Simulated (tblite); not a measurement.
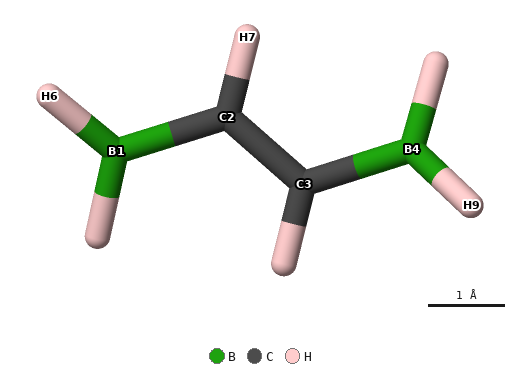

The structure as given in the input (stick view, seen on its broad side; atoms are numbered from 1 in the order of the input). Bond lengths as drawn: B–C 1.54 Å, B–H 1.20 Å, C–C 1.35 Å and C–H 1.09 Å.

# Run report: C2H6B2, energy and gradient calculation

- system: C2H6B2, SMILES BC=CB
- method: GFN2-xTB, U-SCC (tblite 0.8.0)

The geometry comes from this level: PBE0-D4/def2-TZVP.

**Input file (script.py)**
```python
# GFN2-xTB energy and gradient
import json
import numpy as np
from tblite.interface import Calculator
from tblite.interface import symbols_to_numbers

symbols = list(map(str, np.loadtxt("input.xyz", skiprows=2, usecols=0, dtype=str, ndmin=1)))
numbers = np.array(symbols_to_numbers(symbols))
positions = np.loadtxt("input.xyz", skiprows=2, usecols=(1, 2, 3), ndmin=2) / 0.5291772

tb = Calculator("GFN2-xTB", numbers, positions, charge=0, uhf=0)
tb.set("verbosity", 0)
tb.set("accuracy", 0.1)
tb.add("spin-polarization", 1.0)
wfn = tb.singlepoint()

print(f"E(total): {wfn.get('energy') * 27.211386:.8f} eV")
eps = np.atleast_2d(wfn.get("orbital-energies")) * 27.211386
occ = np.atleast_2d(wfn.get("orbital-occupations"))
filled = occ.sum(axis=0) if eps.shape[0] == 1 else occ[0]
homo = np.nonzero(filled > 0.5)[0].max()
print(f"HOMO {eps[0, homo]:.4f} eV")
if homo + 1 < eps.shape[1]:
    print(f"LUMO {eps[0, homo + 1]:.4f} eV, gap {eps[0, homo + 1] - eps[0, homo]:.4f} eV")
mu = wfn.get("dipole") * 2.541746
print(f"|mu|: {np.linalg.norm(mu):.4f} D, components " + " ".join(f"{c:.4f}" for c in mu))
q = wfn.get("charges")
g = wfn.get("gradient")
print("atom     charge      dE/dx        dE/dy        dE/dz   (Eh/bohr)")
for i, s in enumerate(symbols):
    print(f"{s:<2}{i + 1:<3} {q[i]:9.4f} {g[i, 0]:12.7f} {g[i, 1]:12.7f} {g[i, 2]:12.7f}")
print(f"gradient norm {np.linalg.norm(g):.6f} Eh/bohr")
out = {k: np.asarray(wfn.get(k)).tolist() for k in ("energy", "gradient", "charges", "dipole", "orbital-energies", "orbital-occupations")}
out.update(symbols=symbols, positions=(positions * 0.529177210903).tolist())
json.dump(out, open("results.json", "w"))
```

**File input.xyz**
```
10

B     -1.162600     1.566700    -0.249000
C      0.069900     0.679000     0.030500
C      0.060000    -0.644700    -0.246200
B      1.146900    -1.589600     0.311300
H     -1.963600     1.205700    -1.062200
H     -1.346400     2.586500     0.348500
H      0.939100     1.067700     0.562900
H     -0.807900    -1.032700    -0.781200
H      0.944100    -2.760000     0.453000
H      2.203500    -1.129700     0.635500
```

Run as:
```bash
python script.py
```

**Output**
```
E(total): -265.00797580 eV
HOMO -10.8474 eV
LUMO -8.3763 eV, gap 2.4711 eV
|mu|: 0.0651 D, components -0.0288 -0.0131 0.0569
atom     charge      dE/dx        dE/dy        dE/dz   (Eh/bohr)
B 1      0.2347    0.0078798   -0.0069696    0.0029112
C 2     -0.0887    0.0039635   -0.0029479    0.0001021
C 3     -0.0886   -0.0028731    0.0033539   -0.0021629
B 4      0.2347   -0.0080302    0.0069688   -0.0026144
H 5     -0.0913   -0.0076440   -0.0044775   -0.0079973
H 6     -0.0930   -0.0020046    0.0100855    0.0054608
H 7      0.0382    0.0031464    0.0012993    0.0016955
H 8      0.0383   -0.0029724   -0.0012186   -0.0020193
H 9     -0.0930   -0.0015474   -0.0114993    0.0013278
H 10    -0.0913    0.0100819    0.0054054    0.0032964
gradient norm 0.029540 Eh/bohr
```

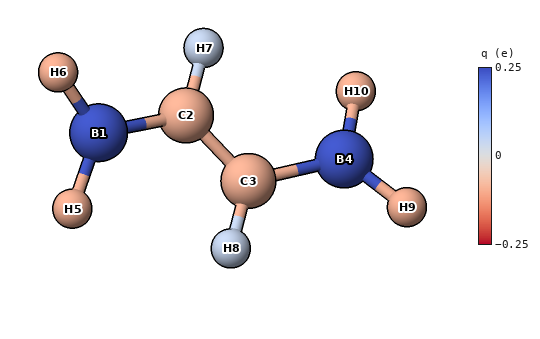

Mulliken charges, as the colour of each atom (ball-and-stick view, seen at a tilt; atoms are numbered from 1 in the order of the input). By element: B +0.23, C −0.09 and H −0.09 to +0.04 e.

**Summary**

| quantity | value |
| --- | --- |
| outcome | converged |
| total energy | −9.738864 hartree |
| basis functions | 22 |
| largest force | 0.614 eV/Å |
| HOMO | −10.85 eV |
| LUMO | −8.38 eV |
| dipole moment | 0.07 D |
| hardware | 1 thread of Intel Xeon @ 2.70GHz, 189 GiB of memory available, shared host |
| peak memory | 0.067 GiB |

Time and hardware: the tblite run behind this (10 atoms in its input) needed 0.17 s of wall time on one thread of Intel Xeon at 2.7 GHz. The machine was shared with other jobs, which can slow a run.
